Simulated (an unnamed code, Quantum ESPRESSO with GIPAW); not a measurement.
# From a model of Na₆Mg₃Al₆Si₄O₂₃ glass to its ²⁷Al spectrum

The model of aluminosilicate glass has 42 atoms (Na₆Mg₃Al₆Si₄O₂₃). It was melted and quenched by classical molecular dynamics and then relaxed with PBE. GIPAW shieldings (PBE, Quantum ESPRESSO) of its 6 Al atoms became shifts by a line fitted to 7 measured values of crystals (zero: Al³⁺ in water), with a scatter of 4.0 ppm, and field gradients by the unnamed code gave the quadrupolar shapes. The spectrum is drawn for fast spinning at 14.1 T, each atom's line broadened by 5 ppm.

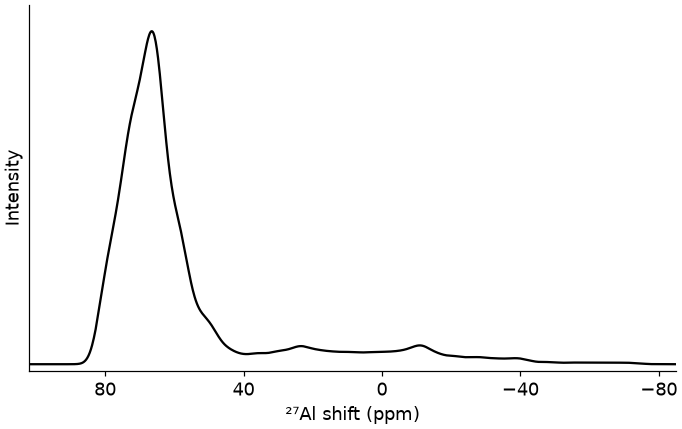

The isotropic shifts run from 83.0 to 64.7 ppm. No two atoms of a glass have quite the same surroundings, which spreads their shifts into a band. Its humps here come from there being just 6 atoms. At 14.1 T the second-order quadrupolar effect moves the lines to the right of these isotropic shifts, by 19 ppm on average, and gives them a tail; both fall with the square of the field.

Unless a measurement is named, the values are calculated.

Wall times in the study that this comes from, which may hold more runs than are used here (PBE, Na6Mg3Al6Si4O23, 42 atoms), on shared hosts:

| program | run | k-mesh | cutoff | hardware | wall time |
| --- | --- | --- | --- | --- | --- |
| unnamed code | cell relaxation | 2×2×2 | 420 eV | 4 threads of Arm Neoverse V1 | 5.3 min |
| unnamed code | SCF and fields at the nuclei | 2×2×2 | 420 eV | 4 threads of Arm Neoverse V1 | 31 s |

Each time is that of one step. Some steps read the files of earlier runs, which need not all be listed here.

[This study's Quantum ESPRESSO runs used a patched development version (8.0dev).]
